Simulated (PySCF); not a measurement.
## Run report: CH5CdN, energy and gradient calculation

CH5CdN, SMILES [CH3][Cd][NH2], computed with HF/3-21G, RHF (PySCF 2.14.0).

The geometry comes from this level: PBE0-D4/def2-TZVP. Figures and captions count atoms from 1; the log counts them from 0 in places.

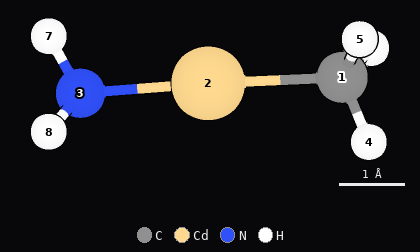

**Figure 1.** The structure (ball-and-stick view, seen at a tilt; atoms are numbered from 1 in the order of the input). Sticks mark near contacts. Bond lengths as drawn: Cd–N 2.02 Å, C–Cd 2.09 Å, C–H 1.09 Å and H–N 1.01 Å.

### Key numbers

| quantity | value |
| --- | --- |
| outcome | converged |
| total energy | −5534.494166 hartree |
| basis functions | 64 |
| largest force | 1.526 eV/Å |
| HOMO | −9.10 eV |
| LUMO | 1.78 eV |
| dipole moment | 1.62 D |
| hardware | 1 thread of Intel Xeon (Granite Rapids), 16 GiB of memory available, shared host |
| wall time | 2.4 s |
| peak memory | 0.14 GiB |

### Notes

Further notes kept with the run: no relativistic term for heavy atoms.

### Input file (job.py)
```python
# [CH3][Cd][NH2]
from pyscf import gto, scf

system = gto.Mole()
system.atom = '''
C     -1.696974     2.464014    -1.507624
Cd     0.242074    -0.453156     0.337127
N      1.884624    -3.271683     2.311891
H     -3.381476     1.721729    -2.437180
H     -0.493219     3.344059    -2.930587
H     -2.279010     3.903796    -0.151178
H      3.587456    -2.820983     3.059845
H      2.136146    -4.887777     1.317895
'''
system.unit = 'bohr'
system.charge = 0
system.verbose = 3
system.max_memory = 1860
system.basis = '3-21g'
system.build()

mf = scf.RHF(system)
mf.conv_tol = 1e-10
mf.kernel()
if not mf.converged:
    mf = mf.newton().run(mf.mo_coeff, mf.mo_occ)

e_final = mf.e_tot
print('Final energy', e_final)
grad = mf.nuc_grad_method().kernel()
mf.analyze()
```

Launch command:
```bash
OMP_NUM_THREADS=1 python job.py
```

### Log
```
converged SCF energy = -5534.49416647551
Final energy -5534.494166475509
--------------- RHF gradients ---------------
         x                y                z
0 C     0.0138133335    -0.0218991166     0.0144965050
1 Cd    -0.0012330876     0.0065965871    -0.0068705873
2 N    -0.0180389558     0.0109624148     0.0021765084
3 H    -0.0022676177    -0.0035706405    -0.0006564269
4 H     0.0040781289    -0.0002662330    -0.0016993727
5 H    -0.0000073501     0.0011444664     0.0040868584
6 H     0.0014434294     0.0030279066    -0.0061888310
7 H     0.0022121193     0.0040046151    -0.0053446539
----------------------------------------------
**** MO energy ****
MO #1   energy= -949.644276182093  occ= 2
MO #2   energy= -141.499566717175  occ= 2
MO #3   energy= -131.223720011936  occ= 2
MO #4   energy= -131.223567396712  occ= 2
MO #5   energy= -131.221685897067  occ= 2
MO #6   energy= -27.72699304892    occ= 2
MO #7   energy= -23.284279432277   occ= 2
MO #8   energy= -23.2836438655122  occ= 2
MO #9   energy= -23.2772694121457  occ= 2
MO #10  energy= -16.1020809689679  occ= 2
MO #11  energy= -16.1020739253059  occ= 2
MO #12  energy= -16.09670200196    occ= 2
MO #13  energy= -16.0964177893563  occ= 2
MO #14  energy= -16.0930735598291  occ= 2
MO #15  energy= -15.4026995543571  occ= 2
MO #16  energy= -11.1236000564123  occ= 2
MO #17  energy= -4.45568211693991  occ= 2
MO #18  energy= -2.95796089666941  occ= 2
MO #19  energy= -2.95666602668238  occ= 2
MO #20  energy= -2.9506764092936   occ= 2
MO #21  energy= -1.05627492382116  occ= 2
MO #22  energy= -0.903118137692587 occ= 2
MO #23  energy= -0.777667596991516 occ= 2
MO #24  energy= -0.777411449332245 occ= 2
MO #25  energy= -0.775544536624985 occ= 2
MO #26  energy= -0.774088271843494 occ= 2
MO #27  energy= -0.762858041641192 occ= 2
MO #28  energy= -0.571904560793626 occ= 2
MO #29  energy= -0.519963628381916 occ= 2
MO #30  energy= -0.518649659301662 occ= 2
MO #31  energy= -0.439939222368085 occ= 2
MO #32  energy= -0.363587437068107 occ= 2
MO #33  energy= -0.334243074327463 occ= 2
MO #34  energy= 0.0654685502764639 occ= 0
MO #35  energy= 0.066275923258682  occ= 0
MO #36  energy= 0.0854092612004491 occ= 0
MO #37  energy= 0.119056677610034  occ= 0
MO #38  energy= 0.217013784369186  occ= 0
MO #39  energy= 0.226031663120053  occ= 0
MO #40  energy= 0.28751245622798   occ= 0
MO #41  energy= 0.372030560620443  occ= 0
MO #42  energy= 0.374442455796542  occ= 0
MO #43  energy= 0.380845423189771  occ= 0
MO #44  energy= 0.410245988224994  occ= 0
MO #45  energy= 0.433461969074036  occ= 0
MO #46  energy= 0.502576355087575  occ= 0
MO #47  energy= 0.975901185156791  occ= 0
MO #48  energy= 0.986387848837814  occ= 0
MO #49  energy= 1.10138171869881   occ= 0
MO #50  energy= 1.21737927737231   occ= 0
MO #51  energy= 1.33504581569905   occ= 0
MO #52  energy= 1.37294898887371   occ= 0
MO #53  energy= 1.37326819724806   occ= 0
MO #54  energy= 1.4288538196779    occ= 0
MO #55  energy= 1.48221665834519   occ= 0
MO #56  energy= 1.56540604676283   occ= 0
MO #57  energy= 1.57813040098764   occ= 0
MO #58  energy= 1.59550801579187   occ= 0
MO #59  energy= 1.68363164747714   occ= 0
MO #60  energy= 1.79426512697741   occ= 0
MO #61  energy= 1.84995565918369   occ= 0
MO #62  energy= 1.87265063290207   occ= 0
MO #63  energy= 2.20952457132524   occ= 0
MO #64  energy= 2.76620952249926   occ= 0
 ** Mulliken atomic charges  **
charge of    0C =     -0.77230
charge of    1Cd =      1.11808
charge of    2N =     -0.91886
charge of    3H =      0.08342
charge of    4H =      0.08322
charge of    5H =      0.08384
charge of    6H =      0.16131
charge of    7H =      0.16128
Dipole moment(X, Y, Z, Debye):  1.08252,  0.22953, -1.17656
```

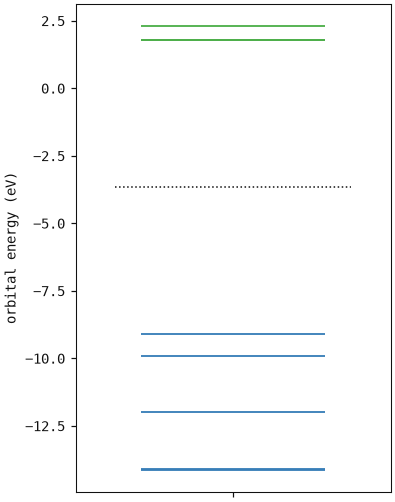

**Figure 2.** Orbital energies near the frontier; the dotted line parts filled from empty levels, and levels within 0.02 eV of each other stand side by side. Highest filled −9.10 eV, lowest empty 1.78 eV, 10.88 eV apart.
